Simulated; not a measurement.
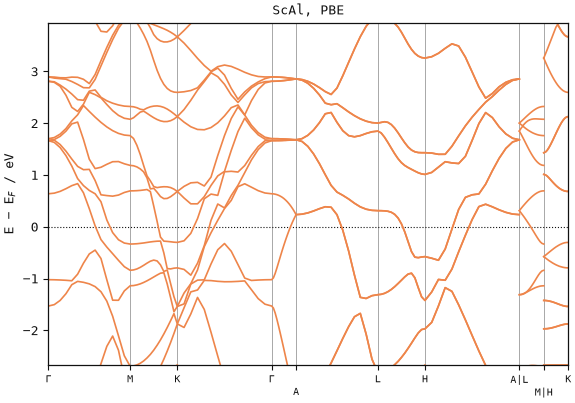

Band structure. Energies are counted from the Fermi level.

> Which Bravais lattice do the labels of the path belong to?

A hexagonal (primitive) lattice: the path Γ–M–K–Γ–A–L–H–A|L–M|H–K runs through the special points of its Brillouin zone.

This input was run:

```
crystal:
  lattice:
    - [3.2066483783, 0.0, 0.0]
    - [-1.6033241892, 2.7770389566, 0.0]
    - [0.0, 0.0, 9.284631301]
  atoms:
    - { symbol: Sc, position: [0.3333333333, 0.6666666667, 0.25] }
    - { symbol: Sc, position: [0.6666666667, 0.3333333333, 0.75] }
    - { symbol: Al, position: [0.0, 0.0, 0.0] }
    - { symbol: Al, position: [0.0, 0.0, 0.5] }
basis:
  ecutwfc: 420
kpoints:
  mp_grid: { grid: [18, 18, 6] }
  band_path:
    path:
      - [[0.0, 0.0, 0.0], [0.5, 0.0, 0.0], [0.33333333, 0.33333333, 0.0], [0.0, 0.0, 0.0], [0.0, 0.0, 0.5], [0.5, 0.0, 0.5], [0.33333333, 0.33333333, 0.5], [0.0, 0.0, 0.5]]
      - [[0.5, 0.0, 0.5], [0.5, 0.0, 0.0]]
      - [[0.33333333, 0.33333333, 0.5], [0.33333333, 0.33333333, 0.0]]
    npoints: 14
hamiltonian:
  xc: pbe
scf:
  occupations: { method: gaussian, width: 0.1 }
  n_extra_bands: 10
output:
  forces: true
  stress: true
  eigenvalues: true
  populations: true
  dos: { projected: true, de: 0.02, nscf_kmesh: { grid: [22, 22, 8] } }
  bader: true
  write_density: true
  write_potential: true
  elf: true
  volumetric_format: npy
```

Command:
```bash
dft run input.yaml --threads 1 --pin off --max-ram 2560MiB --backend cpu --events-out ev --progress --plain --runs-dir out
```

> Is there a gap at the Fermi level?

A metal: 4 bands cross the Fermi level along this path.

> On which lines of the path do bands cross the Fermi level?

Bands cross the Fermi level on Γ–M, M–K, K–Γ, Γ–A, A–L, L–H, H–A and L–M, and not on H–K.

> Which levels at H lie nearest to the Fermi level?

At H the nearest levels lie 0.58 eV below and 1.01 eV above the Fermi level.

The structure is an invented one, so it need not be a known or stable phase.

The PBE single point behind this (4 atoms in its input) took 98 s of wall time on one thread of Intel Xeon Platinum 8259CL (Skylake/Cascade Lake), with a peak memory of 0.64 GiB. The host was shared with other jobs. The program was a development build.
